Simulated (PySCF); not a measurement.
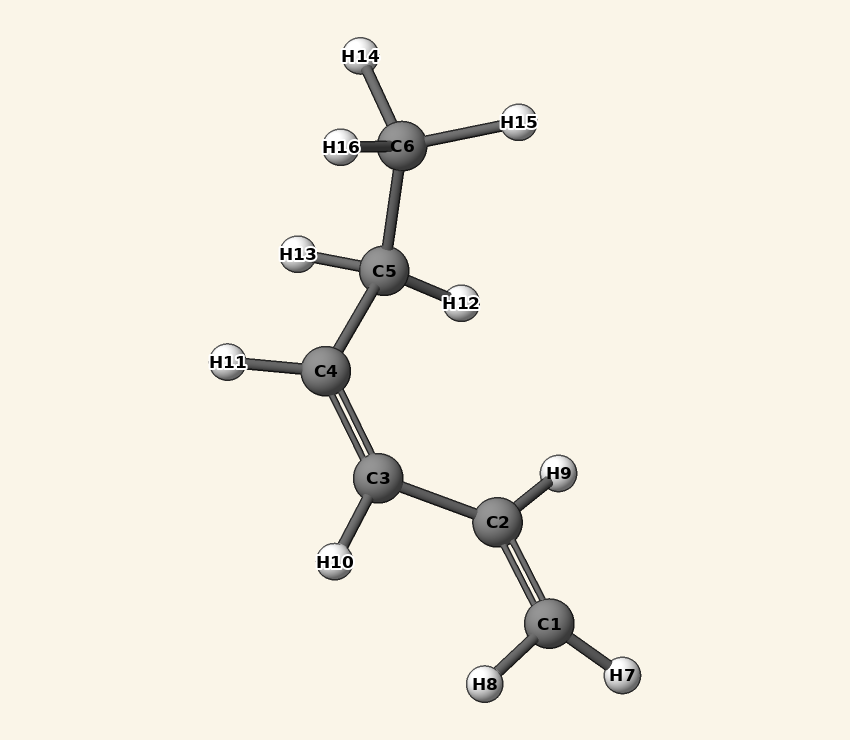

The questions are on isotropic NMR shieldings of the H atoms. Geometry: a distorted geometry made from a computed GFN2-xTB structure, not a minimum. Method: GIAO PBE0/pcSseg-1 NMR shielding, non-relativistic, gas phase (PySCF 2.14.0).

List the isotropic NMR shieldings of the H atoms.

```json
{"atom": "H7", "σ (ppm)": "25.66"}
{"atom": "H8", "σ (ppm)": "25.67"}
{"atom": "H9", "σ (ppm)": "23.68"}
{"atom": "H10", "σ (ppm)": "24.21"}
{"atom": "H11", "σ (ppm)": "24.85"}
{"atom": "H12", "σ (ppm)": "27.21"}
{"atom": "H13", "σ (ppm)": "27.77"}
{"atom": "H14", "σ (ppm)": "24.33"}
{"atom": "H15", "σ (ppm)": "24.44"}
{"atom": "H16", "σ (ppm)": "24.76"}
```

Time and hardware: the PBE0/pcSseg-1 NMR shielding run behind this (16 atoms in its input) took 13 s (wall time) on one thread (processor not recorded).
